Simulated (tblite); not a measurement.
# Geometry relaxation of C3HBrNO

C3HBrNO, multiplicity 2, SMILES Brc1[c]noc1, computed with GFN2-xTB geometry optimisation, gas phase (tblite 0.8.0).

It belongs to a series of runs on one base structure; here: H removed from aryl C.

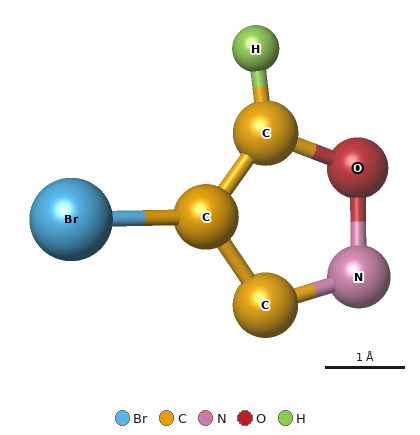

**Figure 1.** The input geometry (ball-and-stick view, seen at a tilt).

The input
```
{"job": {"kind": "relax", "xc": "GFN2-xTB", "basis": "xTB"}, "charge": 0, "multiplicity": 2}
Br     2.474500    -0.394900    -0.452200
C      0.639900    -0.286800    -0.087500
C     -0.265900    -1.344300    -0.196000
N     -1.507600    -0.939000     0.136800
O     -1.382100     0.390400     0.506500
C     -0.089000     0.774000     0.358600
H      0.133500     1.805500     0.606300
```

The first line tells a small driver script what to run in tblite; the rest is the geometry in Å.

Hardware: 1 CPU thread, shared host.

Launched with:
```bash
OMP_NUM_THREADS=1 python <driver script> task.json out
```

Output
```
step      E/eV     max force
  0    -485.12430    3.643
  1    -485.27421    1.053
  2    -485.29061    0.334
  3    -485.29363    0.220
  4    -485.29731    0.128
  5    -485.29809    0.115
  6    -485.30005    0.105
  7    -485.30123    0.121
  8    -485.30235    0.113
  9    -485.30285    0.082
 10    -485.30309    0.035
 11    -485.30319    0.028
 12    -485.30324    0.016
 13    -485.30326    0.013
 14    -485.30327    0.013
 15    -485.30327    0.008
```

Trajectory as extended XYZ (Å, eV, eV/Å), 16 frames, from step=0 to step=15
```
7
Properties=species:S:1:pos:R:3:forces:R:3 step=0 energy=-485.12430
Br    2.4745   -0.3949   -0.4522   -0.0200   0.1990   0.0420
C     0.6399   -0.2868   -0.0875    0.9660  -0.4450  -0.2140
C    -0.2659   -1.3443   -0.1960   -3.3150   1.2770   0.8080
N    -1.5076   -0.9390    0.1368    2.8210  -0.0770  -0.3490
O    -1.3821    0.3904    0.5065    0.6880  -0.7900  -0.4950
C    -0.0890    0.7740    0.3586   -1.2090   0.2660   0.3360
H     0.1335    1.8055    0.6063    0.0690  -0.4300  -0.1280
7
Properties=species:S:1:pos:R:3:forces:R:3 step=1 energy=-485.27421
Br    2.4742   -0.3921   -0.4516    0.0920   0.1290   0.0050
C     0.6537   -0.2932   -0.0905   -0.3170   0.2960   0.2320
C    -0.3132   -1.3260   -0.1845    0.9740  -0.0440  -0.3150
N    -1.4673   -0.9401    0.1318   -0.8610   0.4430   0.4130
O    -1.3723    0.3791    0.4995   -0.3840   0.0650  -0.0050
C    -0.1063    0.7778    0.3634    0.4800  -0.6800  -0.2730
H     0.1345    1.7993    0.6045    0.0160  -0.2090  -0.0580
7
Properties=species:S:1:pos:R:3:forces:R:3 step=2 energy=-485.29061
Br    2.4752   -0.3906   -0.4515    0.0370   0.1430   0.0200
C     0.6506   -0.2901   -0.0880    0.1300  -0.0660   0.0280
C    -0.3037   -1.3261   -0.1877   -0.2060   0.1930  -0.0050
N    -1.4757   -0.9352    0.1362    0.1020   0.0590   0.1030
O    -1.3762    0.3796    0.4992   -0.0440   0.0120  -0.0680
C    -0.1014    0.7704    0.3605   -0.0320  -0.0200   0.0100
H     0.1347    1.7969    0.6038    0.0130  -0.3220  -0.0890
7
Properties=species:S:1:pos:R:3:forces:R:3 step=3 energy=-485.29363
Br    2.4759   -0.3883   -0.4512    0.0410   0.1360   0.0190
C     0.6520   -0.2906   -0.0873    0.0880  -0.0580   0.0230
C    -0.3054   -1.3233   -0.1881   -0.1180   0.0910  -0.0220
N    -1.4754   -0.9336    0.1383    0.0140   0.0270   0.0790
O    -1.3774    0.3797    0.4982    0.0020   0.0670  -0.0390
C    -0.1012    0.7690    0.3602   -0.0640  -0.0560   0.0010
H     0.1349    1.7920    0.6024    0.0360  -0.2080  -0.0610
7
Properties=species:S:1:pos:R:3:forces:R:3 step=4 energy=-485.29731
Br    2.4782   -0.3810   -0.4502    0.0440   0.1190   0.0180
C     0.6557   -0.2924   -0.0853   -0.0510  -0.0660   0.0040
C    -0.3092   -1.3177   -0.1900   -0.0120  -0.0780  -0.0160
N    -1.4764   -0.9303    0.1438   -0.0660  -0.0320  -0.0030
O    -1.3789    0.3825    0.4959    0.0090   0.0800   0.0210
C    -0.1027    0.7639    0.3594   -0.0030  -0.0410  -0.0170
H     0.1366    1.7801    0.5990    0.0800   0.0190  -0.0070
7
Properties=species:S:1:pos:R:3:forces:R:3 step=5 energy=-485.29809
Br    2.4794   -0.3776   -0.4497    0.0240   0.1110   0.0200
C     0.6557   -0.2939   -0.0848   -0.0500  -0.0620  -0.0060
C    -0.3105   -1.3175   -0.1906   -0.0200  -0.0940  -0.0020
N    -1.4773   -0.9300    0.1450   -0.0590  -0.0180  -0.0170
O    -1.3792    0.3842    0.4956    0.0110   0.0350   0.0190
C    -0.1029    0.7623    0.3590    0.0100  -0.0160  -0.0130
H     0.1382    1.7775    0.5981    0.0850   0.0440  -0.0010
7
Properties=species:S:1:pos:R:3:forces:R:3 step=6 energy=-485.30005
Br    2.4829   -0.3651   -0.4477   -0.0500   0.0790   0.0290
C     0.6547   -0.2998   -0.0838   -0.0400  -0.0280  -0.0250
C    -0.3153   -1.3195   -0.1919   -0.0410  -0.0780   0.0400
N    -1.4811   -0.9295    0.1474   -0.0160   0.0290  -0.0450
O    -1.3799    0.3887    0.4954    0.0200  -0.0910   0.0030
C    -0.1029    0.7583    0.3576    0.0440   0.0260  -0.0050
H     0.1449    1.7719    0.5955    0.0840   0.0630   0.0030
7
Properties=species:S:1:pos:R:3:forces:R:3 step=7 energy=-485.30123
Br    2.4844   -0.3552   -0.4458   -0.0930   0.0500   0.0310
C     0.6531   -0.3044   -0.0836   -0.0180  -0.0050  -0.0320
C    -0.3192   -1.3225   -0.1920   -0.0280  -0.0430   0.0530
N    -1.4839   -0.9289    0.1481    0.0030   0.0430  -0.0480
O    -1.3798    0.3903    0.4954    0.0230  -0.1190  -0.0050
C    -0.1022    0.7560    0.3566    0.0450   0.0440   0.0050
H     0.1511    1.7695    0.5940    0.0680   0.0310  -0.0040
7
Properties=species:S:1:pos:R:3:forces:R:3 step=8 energy=-485.30235
Br    2.4841   -0.3439   -0.4433   -0.1090   0.0160   0.0260
C     0.6508   -0.3093   -0.0841   -0.0040   0.0250  -0.0250
C    -0.3234   -1.3267   -0.1911    0.0010   0.0070   0.0470
N    -1.4871   -0.9278    0.1476    0.0260   0.0290  -0.0370
O    -1.3791    0.3902    0.4954    0.0200  -0.0780  -0.0070
C    -0.1007    0.7545    0.3556    0.0240   0.0140   0.0080
H     0.1589    1.7679    0.5923    0.0420  -0.0140  -0.0120
7
Properties=species:S:1:pos:R:3:forces:R:3 step=9 energy=-485.30285
Br    2.4819   -0.3390   -0.4417   -0.0800   0.0000   0.0160
C     0.6494   -0.3108   -0.0848    0.0050   0.0240  -0.0150
C    -0.3248   -1.3287   -0.1898    0.0270   0.0180   0.0230
N    -1.4881   -0.9271    0.1465    0.0200   0.0050  -0.0190
O    -1.3784    0.3890    0.4955    0.0050  -0.0150  -0.0010
C    -0.0996    0.7541    0.3553   -0.0010   0.0060   0.0120
H     0.1630    1.7675    0.5915    0.0250  -0.0380  -0.0160
7
Properties=species:S:1:pos:R:3:forces:R:3 step=10 energy=-485.30309
Br    2.4793   -0.3373   -0.4408   -0.0330  -0.0050   0.0050
C     0.6489   -0.3109   -0.0855   -0.0050   0.0210  -0.0020
C    -0.3247   -1.3293   -0.1888    0.0270   0.0140   0.0030
N    -1.4881   -0.9267    0.1455    0.0170  -0.0120  -0.0060
O    -1.3779    0.3880    0.4956   -0.0080   0.0240   0.0030
C    -0.0992    0.7541    0.3555   -0.0170  -0.0150   0.0070
H     0.1651    1.7669    0.5909    0.0190  -0.0270  -0.0110
7
Properties=species:S:1:pos:R:3:forces:R:3 step=11 energy=-485.30319
Br    2.4776   -0.3369   -0.4403   -0.0020  -0.0040   0.0000
C     0.6487   -0.3104   -0.0857   -0.0040   0.0090   0.0020
C    -0.3241   -1.3291   -0.1883    0.0190   0.0020  -0.0070
N    -1.4877   -0.9267    0.1451    0.0050  -0.0130   0.0020
O    -1.3779    0.3880    0.4956   -0.0150   0.0230   0.0020
C    -0.0993    0.7539    0.3557   -0.0200  -0.0010   0.0080
H     0.1662    1.7661    0.5905    0.0160  -0.0150  -0.0070
7
Properties=species:S:1:pos:R:3:forces:R:3 step=12 energy=-485.30324
Br    2.4768   -0.3366   -0.4401    0.0110  -0.0030  -0.0030
C     0.6486   -0.3101   -0.0858   -0.0070   0.0070   0.0050
C    -0.3236   -1.3290   -0.1883    0.0040  -0.0010  -0.0060
N    -1.4874   -0.9268    0.1450    0.0040  -0.0090   0.0040
O    -1.3783    0.3883    0.4956   -0.0130   0.0060  -0.0010
C    -0.0998    0.7538    0.3559   -0.0140  -0.0030   0.0030
H     0.1670    1.7653    0.5902    0.0160   0.0020  -0.0020
7
Properties=species:S:1:pos:R:3:forces:R:3 step=13 energy=-485.30326
Br    2.4767   -0.3364   -0.4401    0.0100  -0.0020  -0.0020
C     0.6484   -0.3099   -0.0857   -0.0020   0.0020   0.0030
C    -0.3235   -1.3289   -0.1883   -0.0020  -0.0020  -0.0040
N    -1.4873   -0.9270    0.1451   -0.0020  -0.0040   0.0030
O    -1.3786    0.3886    0.4956   -0.0090  -0.0070  -0.0020
C    -0.1002    0.7536    0.3561   -0.0070   0.0080   0.0020
H     0.1677    1.7649    0.5899    0.0120   0.0050   0.0000
7
Properties=species:S:1:pos:R:3:forces:R:3 step=14 energy=-485.30327
Br    2.4769   -0.3362   -0.4400    0.0050  -0.0010  -0.0010
C     0.6482   -0.3097   -0.0857   -0.0010   0.0030   0.0020
C    -0.3234   -1.3289   -0.1885   -0.0050   0.0020   0.0000
N    -1.4872   -0.9272    0.1452   -0.0020  -0.0020   0.0010
O    -1.3790    0.3886    0.4955   -0.0030  -0.0120  -0.0020
C    -0.1006    0.7537    0.3562   -0.0010   0.0040  -0.0010
H     0.1685    1.7647    0.5898    0.0070   0.0060   0.0010
7
Properties=species:S:1:pos:R:3:forces:R:3 step=15 energy=-485.30327
Br    2.4770   -0.3362   -0.4401    0.0000   0.0000   0.0000
C     0.6481   -0.3096   -0.0856    0.0020   0.0010   0.0010
C    -0.3234   -1.3289   -0.1885   -0.0030   0.0020   0.0010
N    -1.4872   -0.9274    0.1452   -0.0030  -0.0010   0.0000
O    -1.3793    0.3884    0.4955    0.0000  -0.0080  -0.0010
C    -0.1008    0.7538    0.3562    0.0010   0.0040  -0.0010
H     0.1690    1.7648    0.5897    0.0020   0.0020   0.0010
```

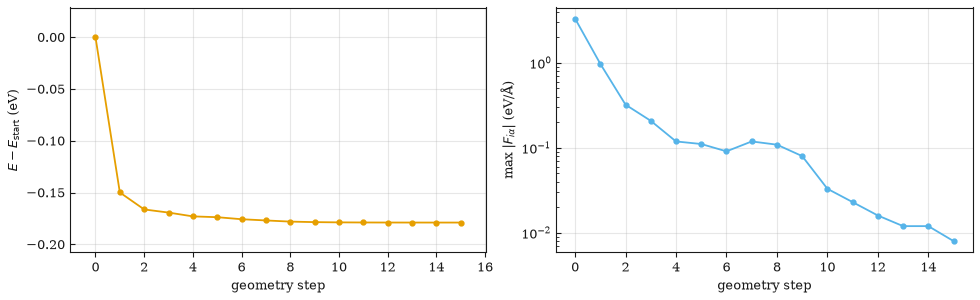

**Figure 2.** Progress of the relaxation, step by step (steps are counted from 0).

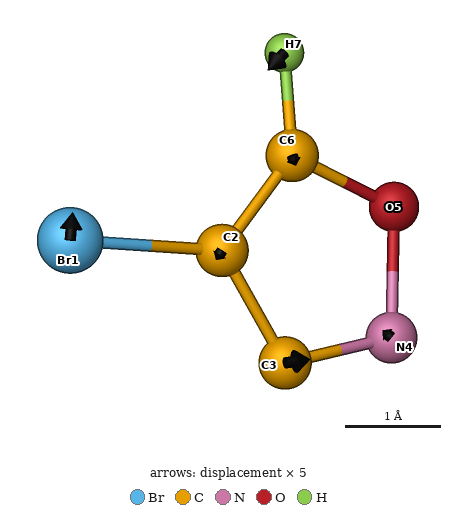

**Figure 3.** The starting structure with the displacements as black arrows, magnified 5 times (ball-and-stick view, seen at a tilt). The two geometries are laid on each other by the best rigid fit. Br1 moves most after the best rigid fit: 0.060 Å. By element the largest moves are Br 0.060 Å, C 0.060 Å, H 0.056 Å, N 0.025 Å, O 0.012 Å. Among the contacts that change: C3–N4 1.348 → 1.276 Å, O5–C6 1.357 → 1.337 Å, N4–O5 1.386 → 1.366 Å, C2–C3 1.397 → 1.412 Å. Among the angles that change: Br1–C2–C3 125.2° → 130.6°, C3–C2–C6 105.5° → 102.0°, C2–C6–H7 134.9° → 131.5°. After 15 geometry steps the energy has fallen by 0.179 eV. Largest force component: 3.3 eV/Å at the start, 0.008 eV/Å at the end. (Atoms are counted from 1 in the order of the input.)

Key numbers

| quantity | value |
| --- | --- |
| outcome | converged |
| total energy | −485.3033 eV |
| peak memory | 0.18 GiB |

Cost: the GFN2-xTB geometry optimisation behind this (7 atoms in its input) took 0.17 s of wall time on one thread of Intel Xeon at 2.5 GHz. The machine was shared with other jobs, which can slow a run.
